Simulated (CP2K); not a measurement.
**A workflow on CH5AlS (SMILES C[S][AlH2])**

We compute a structure relaxation (singlet CH5AlS, AM1), then energy and gradient (triplet CH5AlS, AM1), then a structure relaxation (triplet CH5AlS, AM1), then energy and gradient (singlet CH5AlS, AM1) of CH5AlS. 

The calculation is run with CP2K 2026.2.

2 further runs of the same task are left out: 2 set aside as unsound or not needed.

## (1) The system as given

CH5AlS: 8 atoms, total charge 0, spin state singlet. SMILES: `C[S][AlH2]`. The shape is that of a PBE0-D4/def2-TZVP optimisation. The run starts from this shape.

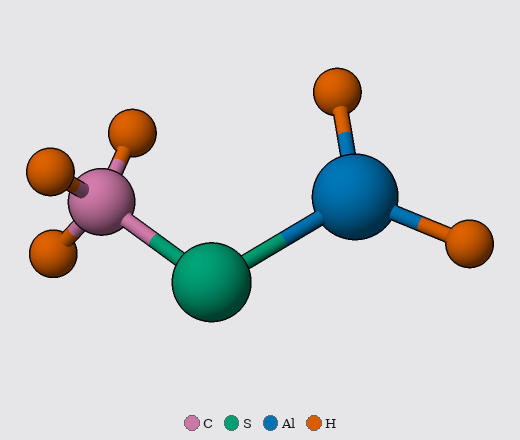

Viewed from a chosen angle; carbon pink, sulfur teal, aluminium blue, hydrogen orange.

## (2) A structure relaxation at AM1 (run 1)

File run.inp:

```
&GLOBAL
  PROJECT_NAME run
  RUN_TYPE GEO_OPT
  PRINT_LEVEL LOW
&END GLOBAL

&FORCE_EVAL
  METHOD QS
  &DFT
    &QS
      METHOD AM1
      EPS_DEFAULT 1.0E-10
      &SE
        &COULOMB
          CUTOFF [angstrom] 50
          RC_RANGE [angstrom] 0
        &END COULOMB
        &EXCHANGE
          CUTOFF [angstrom] 50
          RC_RANGE [angstrom] 0
        &END EXCHANGE
      &END SE
    &END QS
    &POISSON
      PERIODIC NONE
      POISSON_SOLVER ANALYTIC
    &END POISSON
    # self-consistent field
    &SCF
      SCF_GUESS ATOMIC
      EPS_SCF 1.0E-06
      MAX_SCF 100
      ADDED_MOS 2
      &DIAGONALIZATION
        ALGORITHM STANDARD
      &END DIAGONALIZATION
      &MIXING
        METHOD DIRECT_P_MIXING
        ALPHA 0.4
      &END MIXING
    &END SCF
    # extra output
    &PRINT
      &MOMENTS
        PERIODIC F
        REFERENCE COM
        MAX_MOMENT 1
      &END MOMENTS
      &MULLIKEN OFF
      &END MULLIKEN
      &HIRSHFELD OFF
      &END HIRSHFELD
    &END PRINT
  &END DFT
  &SUBSYS
    # vacuum box
    &CELL
      ABC 13.4 14.7 12.9
      PERIODIC NONE
    &END CELL
    &COORD
      C     -0.724600     1.053200    -0.503600
      S     -1.089900    -0.442800     0.469800
      Al     0.859700    -1.372400     0.651800
      H     -1.303700     1.020900    -1.425600
      H      0.334900     1.125300    -0.747500
      H     -1.020100     1.927600     0.074700
      H      2.088300    -0.637300    -0.027600
      H      0.947600    -2.731800     1.452200
    &END COORD
    &TOPOLOGY
      &CENTER_COORDINATES
      &END CENTER_COORDINATES
    &END TOPOLOGY
  &END SUBSYS
&END FORCE_EVAL

# ionic moves
&MOTION
  &GEO_OPT
    OPTIMIZER BFGS
    MAX_ITER 100
    MAX_FORCE 4.5E-04
    RMS_FORCE 3.0E-04
  &END GEO_OPT
  &PRINT
    &TRAJECTORY
      &EACH
        GEO_OPT 1
      &END EACH
    &END TRAJECTORY
    &FORCES ON
      &EACH
        GEO_OPT 1
      &END EACH
    &END FORCES
    &RESTART OFF
    &END RESTART
    &RESTART_HISTORY OFF
    &END RESTART_HISTORY
  &END PRINT
&END MOTION
```

Run with:

```
$ OMP_NUM_THREADS=1 cp2k.psmp run.inp > run.out
```

What it wrote:

```text
CP2K| version string:                                       CP2K version 2026.2
[...]
 GLOBAL| Method name                                                        CP2K
[...]
 GLOBAL| Run type                                                        GEO_OPT
[...]
                             - Atoms:                                          8
[...]
                             - Spherical basis functions:                     17
[...]
 Number of electrons:                                                         18
[...]
     1 P_Mix/Diag. 0.40E+00    0.0     0.82544019       -12.4833019653 -1.25E+01
[...]
  *** SCF run converged in    17 steps ***
[...]
 ENERGY| Total FORCE_EVAL ( QS ) energy [hartree]            -16.194795888291612
[...]
 OPT| Step number                                                              0
[...]
 OPT| Total energy [hartree]                                      -16.1947958883
[...]
 OPT| Step number                                                             11
[...]
 OPT| Total energy [hartree]                                      -16.2113382132
[...]
 OPT| Step number                                                             12
[...]
 OPT| Total energy [hartree]                                      -16.2113388283
[...]
 ***                    GEOMETRY OPTIMIZATION COMPLETED                      ***
[...]
     7 DIIS/Diag.  0.20E-06    0.0     0.00000071       -16.2113388283 -3.05E-09
  *** SCF run converged in     7 steps ***
  Core-core repulsion energy [eV]:                            734.05091766555381
  Core Hamiltonian energy [eV]:                              -670.87606604120037
  Two-electron integral energy [eV]:                        -1008.61563062211712
  Electronic energy [eV]:                                   -1175.18388135225882
  Total energy [eV]:                                         -441.13296368670512
  Atomic reference energy [eV]:                               440.98459875294719
  Heat of formation [kcal/mol]:                                -3.42137692257615
[...]
 SE_DIPOLE| Moment [Debye]         -1.08122238      -0.99916718       0.81119809
 SE_DIPOLE| Derivative [a.u.]       0.00000000       0.00000000       0.00000000
 ENERGY| Total FORCE_EVAL ( QS ) energy [hartree]            -16.211338828341830
[...]
```

Wall time 0.68 s (1 thread of Arm Neoverse N1, shared host); peak memory 0.14 GiB.

Steps, from the record of the run:

| step | energy from the first frame kept (eV) | largest force (eV/Å) |
| --- | --- | --- |
| 1 | 0.0000 | 1.3076 |
| 2 | -0.0771 | 0.4544 |
| 3 | -0.0851 | 0.1965 |
| 4 | -0.0868 | 0.0801 |
| 5 | -0.0875 | 0.0352 |
| 6 | -0.0876 | 0.0373 |
| 7 | -0.0878 | 0.0132 |
| 8 | -0.0878 | 0.0195 |
| 9 | -0.0880 | 0.0356 |
| 10 | -0.0881 | 0.0443 |
| 11 | -0.0882 | 0.0271 |
| 12 | -0.0882 | 0.0070 |
| 13 | -0.0882 | 0.0070 |

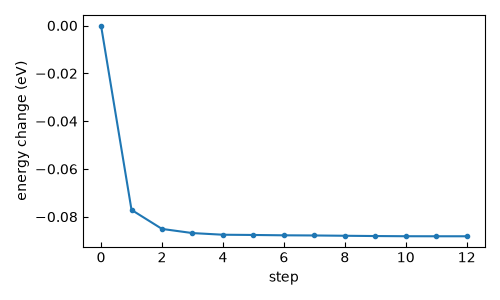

Energy along the run.

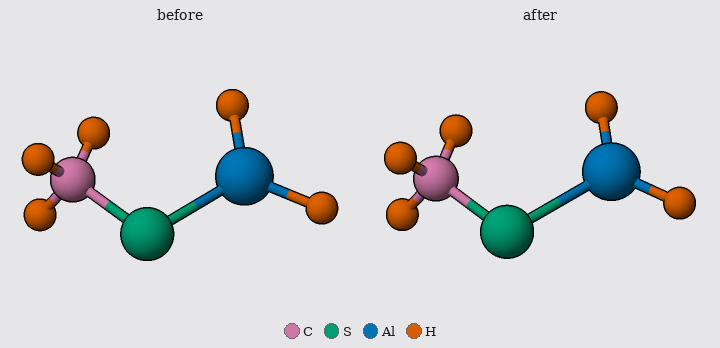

Before and after, at one scale.

After the run. Bond lengths: C1–S2 1.759 Å, S2–Al3 2.303 Å, C1–H4 1.114 Å, C1–H5 1.111 Å, C1–H6 1.114 Å, Al3–H7 1.430 Å, Al3–H8 1.428 Å. Angles: C1–S2–Al3 102.7°, S2–C1–H4 108.4°, S2–C1–H5 113.5°, S2–C1–H6 108.3°, S2–Al3–H7 117.3°, S2–Al3–H8 115.6°, H4–C1–H5 108.9°, H4–C1–H6 108.8°, H5–C1–H6 108.9°, H7–Al3–H8 127.2°.

## (3) The triplet: energy and gradient at AM1 (run 2)

File calc.inp:

```
&FORCE_EVAL
    METHOD Quickstep
    &DFT
        MULTIPLICITY 3
        SPIN_POLARIZED T
        # Quickstep
        &QS
            METHOD AM1
            EPS_DEFAULT 1.0E-10
            &SE
                &COULOMB
                    CUTOFF [angstrom] 50
                    RC_RANGE [angstrom] 0
                &END COULOMB
                &EXCHANGE
                    CUTOFF [angstrom] 50
                    RC_RANGE [angstrom] 0
                &END EXCHANGE
            &END SE
        &END QS
        # cluster boundary conditions
        &POISSON
            PERIODIC NONE
            POISSON_SOLVER ANALYTIC
        &END POISSON
        &SCF
            SCF_GUESS ATOMIC
            EPS_SCF 1.0E-06
            MAX_SCF 80
            ADDED_MOS 4
            &DIAGONALIZATION
                ALGORITHM STANDARD
            &END DIAGONALIZATION
            &MIXING
                METHOD DIRECT_P_MIXING
                ALPHA 0.4
            &END MIXING
        &END SCF
        &PRINT
            &MOMENTS
                PERIODIC F
                REFERENCE COM
                MAX_MOMENT 1
            &END MOMENTS
            &MO ON
                ENERGIES T
                OCCUPATION_NUMBERS T
                NDIGITS 6
                &EACH
                    QS_SCF 0
                &END EACH
                ADD_LAST NUMERIC
            &END MO
            &HIRSHFELD OFF
            &END HIRSHFELD
        &END PRINT
    &END DFT
    &SUBSYS
        &CELL
            ABC 13.4 14.6 12.8
            PERIODIC NONE
        &END CELL
        &COORD
            C      5.571153     8.796256     5.940873
            S      5.199042     7.357031     6.880393
            Al     7.256473     6.344497     7.092289
            H      4.974487     8.765250     5.000387
            H      6.647382     8.889990     5.681285
            H      5.263330     9.689410     6.531675
            H      8.373553     6.997134     6.483086
            H      7.268409     5.119996     7.827769
        &END COORD
        &TOPOLOGY
            &CENTER_COORDINATES
            &END CENTER_COORDINATES
        &END TOPOLOGY
    &END SUBSYS
    &PRINT
        &FORCES ON
        &END FORCES
    &END PRINT
&END FORCE_EVAL

&GLOBAL
    PROJECT calc
    RUN_TYPE ENERGY_FORCE
    PRINT_LEVEL MEDIUM
&END GLOBAL
```

Run with:

```
$ OMP_NUM_THREADS=1 cp2k.psmp -i calc.inp -o calc.out
```

What it wrote:

```text
CP2K| version string:                                       CP2K version 2026.2
[...]
 GLOBAL| Method name                                                        CP2K
[...]
 GLOBAL| Run type                                                   ENERGY_FORCE
[...]
                             - Atoms:                                          8
[...]
                             - Spherical basis functions:                     17
[...]
 Number of electrons:                                                         10
[...]
     1 P_Mix/Diag. 0.40E+00    0.0     0.41269884       -12.4813673276 -1.25E+01
[...]
    21 DIIS/Diag.  0.33E-06    0.0     0.00000058       -16.1465615808 -3.44E-11
  *** SCF run converged in    21 steps ***
  Core-core repulsion energy [eV]:                            734.05089690504451
  Core Hamiltonian energy [eV]:                              -656.52873084112957
  Two-electron integral energy [eV]:                        -1033.78490240301699
  Electronic energy [eV]:                                   -1173.42118204263807
  Total energy [eV]:                                         -439.37028513759350
  Atomic reference energy [eV]:                               440.98459875294719
  Heat of formation [kcal/mol]:                                37.22695929203569
[...]
 SE_DIPOLE| Moment [Debye]          1.98471493      -2.15197513       0.91428783
 SE_DIPOLE| Derivative [a.u.]       0.00000000       0.00000000       0.00000000
 ENERGY| Total FORCE_EVAL ( QS ) energy [hartree]            -16.146561580762246
 FORCES| Atomic forces [hartree/bohr]
 FORCES|   Atom     x               y               z               |f|
 FORCES|      1 -1.01150863E-02 -1.89374940E-02  1.34571149E-02   2.53384607E-02
 FORCES|      2 -2.60598558E-03  2.99663870E-02 -1.75901092E-02   3.48451927E-02
 FORCES|      3  3.00340184E-03 -5.76842381E-03  2.89838632E-03   7.12009685E-03
 FORCES|      4 -7.59702810E-04  5.28709836E-04 -9.80263955E-04   1.34818392E-03
 FORCES|      5  2.94580555E-04 -1.70037199E-03  9.50685658E-04   1.97024004E-03
 FORCES|      6 -5.42767454E-04  1.25280883E-03  1.24036101E-04   1.37095274E-03
 FORCES|      7  4.22673475E-03 -2.78030935E-03  8.56246198E-04   5.13113675E-03
 FORCES|      8  6.49882501E-03 -2.56130651E-03  2.83903991E-04   6.99111000E-03
 FORCES| Sum    -9.71445147E-17  2.32452946E-16  1.66533454E-16
 FORCES| Total atomic force                                       3.02001357E-16
[...]
```

It took 0.44 s on 1 thread of Arm Neoverse N1, shared host; peak memory 0.14 GiB.

## (4) The triplet: a structure relaxation at AM1 (run 3)

File calc.inp:

```
&GLOBAL
 PROJECT_NAME calc
 RUN_TYPE GEO_OPT
 PRINT_LEVEL LOW
&END GLOBAL
&FORCE_EVAL
 METHOD QUICKSTEP
 &DFT
  MULTIPLICITY 3
  SPIN_POLARIZED T
  &QS
   METHOD AM1
   EPS_DEFAULT 1.0E-10
   &SE
    &COULOMB
     CUTOFF [angstrom] 50
     RC_RANGE [angstrom] 0
    &END COULOMB
    &EXCHANGE
     CUTOFF [angstrom] 50
     RC_RANGE [angstrom] 0
    &END EXCHANGE
   &END SE
  &END QS
  &POISSON
   PERIODIC NONE
   POISSON_SOLVER ANALYTIC
  &END POISSON
  &SCF
   SCF_GUESS ATOMIC
   EPS_SCF 1.0E-06
   MAX_SCF 80
   ADDED_MOS 4
   &DIAGONALIZATION
    ALGORITHM STANDARD
   &END DIAGONALIZATION
   &MIXING
    METHOD DIRECT_P_MIXING
    ALPHA 0.4
   &END MIXING
  &END SCF
  &PRINT
   &MOMENTS
    PERIODIC F
    REFERENCE COM
    MAX_MOMENT 1
   &END MOMENTS
   &MULLIKEN OFF
   &END MULLIKEN
   &HIRSHFELD OFF
   &END HIRSHFELD
  &END PRINT
 &END DFT
 &SUBSYS
  &CELL
   ABC 13.4 14.6 12.8
   PERIODIC NONE
  &END CELL
  &COORD
   C      5.571153     8.796256     5.940873
   S      5.199042     7.357031     6.880393
   Al     7.256473     6.344497     7.092289
   H      4.974487     8.765250     5.000387
   H      6.647382     8.889990     5.681285
   H      5.263330     9.689410     6.531675
   H      8.373553     6.997134     6.483086
   H      7.268409     5.119996     7.827769
  &END COORD
  &TOPOLOGY
   &CENTER_COORDINATES
   &END CENTER_COORDINATES
  &END TOPOLOGY
 &END SUBSYS
&END FORCE_EVAL
&MOTION
 &GEO_OPT
  OPTIMIZER BFGS
  MAX_ITER 100
  MAX_FORCE 4.5E-04
  RMS_FORCE 3.0E-04
 &END GEO_OPT
 &PRINT
  &TRAJECTORY
   &EACH
    GEO_OPT 1
   &END EACH
  &END TRAJECTORY
  &FORCES ON
   &EACH
    GEO_OPT 1
   &END EACH
  &END FORCES
  &RESTART OFF
  &END RESTART
  &RESTART_HISTORY OFF
  &END RESTART_HISTORY
 &END PRINT
&END MOTION
```

Run with:

```
$ OMP_NUM_THREADS=1 cp2k.psmp -i calc.inp > calc.out 2>&1
```

What it wrote:

```text
CP2K| version string:                                       CP2K version 2026.2
[...]
 GLOBAL| Method name                                                        CP2K
[...]
 GLOBAL| Run type                                                        GEO_OPT
[...]
                             - Atoms:                                          8
[...]
                             - Spherical basis functions:                     17
[...]
 Number of electrons:                                                         10
[...]
     1 P_Mix/Diag. 0.40E+00    0.0     0.41269884       -12.4813673276 -1.25E+01
[...]
  *** SCF run converged in    21 steps ***
[...]
 ENERGY| Total FORCE_EVAL ( QS ) energy [hartree]            -16.146561580762246
[...]
 OPT| Step number                                                              0
[...]
 OPT| Total energy [hartree]                                      -16.1465615808
[...]
 OPT| Step number                                                             16
[...]
 OPT| Total energy [hartree]                                      -16.1537756544
[...]
 OPT| Step number                                                             17
[...]
 OPT| Total energy [hartree]                                      -16.1537758853
[...]
 ***                    GEOMETRY OPTIMIZATION COMPLETED                      ***
[...]
    10 DIIS/Diag.  0.81E-07    0.0     0.00000018       -16.1537758853 -4.06E-12
  *** SCF run converged in    10 steps ***
  Core-core repulsion energy [eV]:                            724.99727174189957
  Core Hamiltonian energy [eV]:                              -657.47157750552708
  Two-electron integral energy [eV]:                        -1014.18458117059265
  Electronic energy [eV]:                                   -1164.56386809082346
  Total energy [eV]:                                         -439.56659634892384
  Atomic reference energy [eV]:                               440.98459875294719
  Heat of formation [kcal/mol]:                                32.69991485453687
[...]
 SE_DIPOLE| Moment [Debye]          1.87516127      -2.22705955       0.98152775
 SE_DIPOLE| Derivative [a.u.]       0.00000000       0.00000000       0.00000000
 ENERGY| Total FORCE_EVAL ( QS ) energy [hartree]            -16.153775885345681
[...]
```

Run time: 1.2 s. Hardware: 1 thread of Arm Neoverse N1, shared host; peak memory 0.14 GiB.

Step by step:

| step | energy from the first frame kept (eV) | largest force (eV/Å) |
| --- | --- | --- |
| 1 | 0.0000 | 1.0337 |
| 2 | -0.0569 | 0.2835 |
| 3 | -0.0652 | 0.2115 |
| 4 | -0.0733 | 0.2720 |
| 5 | -0.0814 | 0.2089 |
| 6 | -0.0886 | 0.1494 |
| 7 | -0.0943 | 0.1567 |
| 8 | -0.1007 | 0.2470 |
| 9 | -0.1075 | 0.2648 |
| 10 | -0.1138 | 0.1695 |
| 11 | -0.1185 | 0.1808 |
| 12 | -0.1218 | 0.1166 |
| 13 | -0.1232 | 0.1132 |
| 14 | -0.1239 | 0.0703 |
| 15 | -0.1241 | 0.0177 |
| 16 | -0.1241 | 0.0119 |
| 17 | -0.1241 | 0.0056 |
| 18 | -0.1241 | 0.0056 |

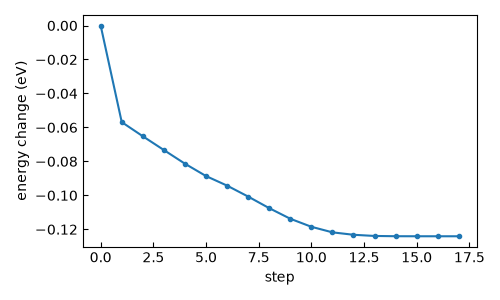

Energy along the run.

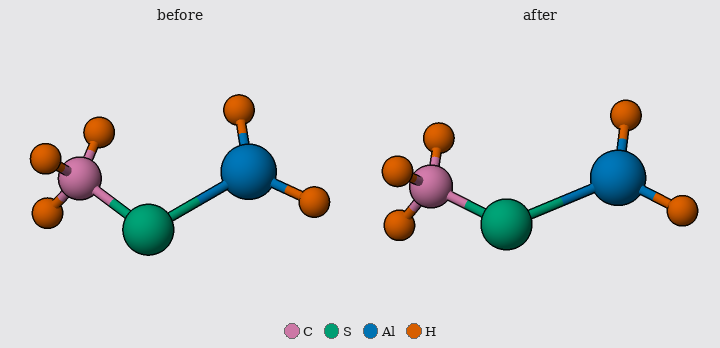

Before and after, at one scale.

After the run. Bond lengths: C1–S2 1.678 Å, S2–Al3 2.352 Å, C1–H4 1.121 Å, C1–H5 1.115 Å, C1–H6 1.121 Å, Al3–H7 1.440 Å, Al3–H8 1.439 Å. Angles: C1–S2–Al3 121.7°, S2–C1–H4 109.9°, S2–C1–H5 114.3°, S2–C1–H6 110.0°, S2–Al3–H7 122.3°, S2–Al3–H8 121.3°, H4–C1–H5 107.8°, H4–C1–H6 106.8°, H5–C1–H6 107.8°, H7–Al3–H8 116.5°.

## (5) Energy and gradient at AM1 (run 4)

File mol.inp:

```
&GLOBAL
 PROJECT_NAME mol
 RUN_TYPE ENERGY_FORCE
 PRINT_LEVEL MEDIUM
&END

&FORCE_EVAL
 METHOD QUICKSTEP
 &DFT
  &QS
   METHOD AM1
   EPS_DEFAULT 1.0E-10
   &SE
    &COULOMB
     CUTOFF [angstrom] 50
     RC_RANGE [angstrom] 0
    &END
    &EXCHANGE
     CUTOFF [angstrom] 50
     RC_RANGE [angstrom] 0
    &END
   &END
  &END
  &POISSON
   PERIODIC NONE
   POISSON_SOLVER ANALYTIC
  &END
  &SCF
   SCF_GUESS ATOMIC
   EPS_SCF 1.0E-06
   MAX_SCF 100
   ADDED_MOS 2
   &DIAGONALIZATION
    ALGORITHM STANDARD
   &END
   &MIXING
    METHOD DIRECT_P_MIXING
    ALPHA 0.4
   &END
  &END
  &PRINT
   &MOMENTS
    PERIODIC F
    REFERENCE COM
    MAX_MOMENT 1
   &END
   &MO ON
    ENERGIES T
    OCCUPATION_NUMBERS T
    NDIGITS 6
    &EACH
     QS_SCF 0
    &END
    ADD_LAST NUMERIC
   &END
   &HIRSHFELD OFF
   &END
  &END
 &END
 &SUBSYS
  &CELL
   ABC 13.9 14.8 12.9
   PERIODIC NONE
  &END
  &COORD
   C      5.492318     8.805901     5.878777
   S      5.445080     7.373928     6.751463
   Al     7.383606     6.100189     7.142519
   H      4.819532     8.731570     4.985302
   H      6.507724     9.089743     5.517029
   H      5.104282     9.649826     6.506058
   H      8.677142     6.498218     6.651813
   H      7.332232     4.872812     7.891975
  &END
  &TOPOLOGY
   &CENTER_COORDINATES
   &END
  &END
 &END
 &PRINT
  &FORCES ON
  &END
 &END
&END
```

Run with:

```
$ OMP_NUM_THREADS=1 cp2k.psmp -i mol.inp > mol.out 2>&1
```

What it wrote:

```text
CP2K| version string:                                       CP2K version 2026.2
[...]
 GLOBAL| Method name                                                        CP2K
[...]
 GLOBAL| Run type                                                   ENERGY_FORCE
[...]
                             - Atoms:                                          8
[...]
                             - Spherical basis functions:                     17
[...]
 Number of electrons:                                                         18
[...]
     1 P_Mix/Diag. 0.40E+00    0.0     0.78505928       -12.4751460285 -1.25E+01
[...]
    18 DIIS/Diag.  0.22E-06    0.0     0.00000062       -16.2001102764 -2.06E-11
  *** SCF run converged in    18 steps ***
  Core-core repulsion energy [eV]:                            724.99737278254668
  Core Hamiltonian energy [eV]:                              -670.98485768036448
  Two-electron integral energy [eV]:                         -989.67986870412733
  Electronic energy [eV]:                                   -1165.82479203242792
  Total energy [eV]:                                         -440.82741924988147
  Atomic reference energy [eV]:                               440.98459875294719
  Heat of formation [kcal/mol]:                                 3.62464573582119
[...]
 SE_DIPOLE| Moment [Debye]         -0.96823953      -1.02684217       0.80685357
 SE_DIPOLE| Derivative [a.u.]       0.00000000       0.00000000       0.00000000
 ENERGY| Total FORCE_EVAL ( QS ) energy [hartree]            -16.200110276408779
 FORCES| Atomic forces [hartree/bohr]
 FORCES|   Atom     x               y               z               |f|
 FORCES|      1  1.42635011E-02  2.68861127E-02 -1.91717051E-02   3.59703321E-02
 FORCES|      2 -8.52877079E-03 -4.19976616E-02  2.70493068E-02   5.06774950E-02
 FORCES|      3  3.00739631E-03  1.02517284E-02 -6.75607309E-03   1.26406840E-02
 FORCES|      4  1.01635368E-03 -1.89788688E-03  1.10698090E-03   2.42081724E-03
 FORCES|      5 -2.75033865E-04  2.80650469E-03 -1.61028116E-03   3.24732468E-03
 FORCES|      6  9.81868959E-04 -2.09594693E-03  9.97821150E-04   2.52045774E-03
 FORCES|      7 -3.00143179E-03  2.67253371E-03 -1.03032014E-03   4.14880571E-03
 FORCES|      8 -7.46388364E-03  3.37461590E-03 -5.85729358E-04   8.21222688E-03
 FORCES| Sum     1.11022302E-16 -6.59194921E-16 -1.31838984E-16
 FORCES| Total atomic force                                       6.81355570E-16
[...]
```

It took 0.42 s on 1 thread of Arm Neoverse N1, shared host; peak memory 0.14 GiB.

## (6) What came out

| quantity | value |
| --- | --- |
| run 1, AM1: total energy at the end | -16.21134 Eh |
| run 1, AM1: dipole moment | 1.68 D |
| run 1, AM1: heat of formation | -3.4 kcal/mol |
| triplet, run 2: total energy | -16.14656 Eh |
| triplet, run 2: dipole moment | 3.07 D |
| triplet, run 2: HOMO energy (highest over α and β) | -7.31 eV |
| triplet, run 2: LUMO energy (lowest over α and β) | -2.54 eV |
| triplet, run 2: heat of formation at this unrelaxed shape | 37.2 kcal/mol |
| triplet, run 2: largest force on an atom | 1.792 eV/Å |
| triplet, run 3: total energy at the end | -16.15378 Eh |
| triplet, run 3: dipole moment | 3.07 D |
| triplet, run 3: heat of formation | 32.7 kcal/mol |
| run 4, AM1: total energy | -16.20011 Eh |
| run 4, AM1: dipole moment | 1.63 D |
| run 4, AM1: HOMO energy | -9.10 eV |
| run 4, AM1: LUMO energy | -1.27 eV |
| run 4, AM1: HOMO–LUMO gap | 7.83 eV |
| run 4, AM1: heat of formation at this unrelaxed shape | 3.6 kcal/mol |
| run 4, AM1: largest force on an atom | 2.606 eV/Å |
| adiabatic energy of the triplet above the singlet (no zero-point term) | 1.566 eV |

In words: The adiabatic energy of the triplet above the singlet (no zero-point term) is 1.57 eV (151 kJ/mol). The largest force (run 4, AM1) is 2.61 eV/Å: the shape isn't a stationary point for this species at this level. The optimisation (run 1, AM1) took 12 steps. The optimisation (triplet, run 3) took 17 steps.
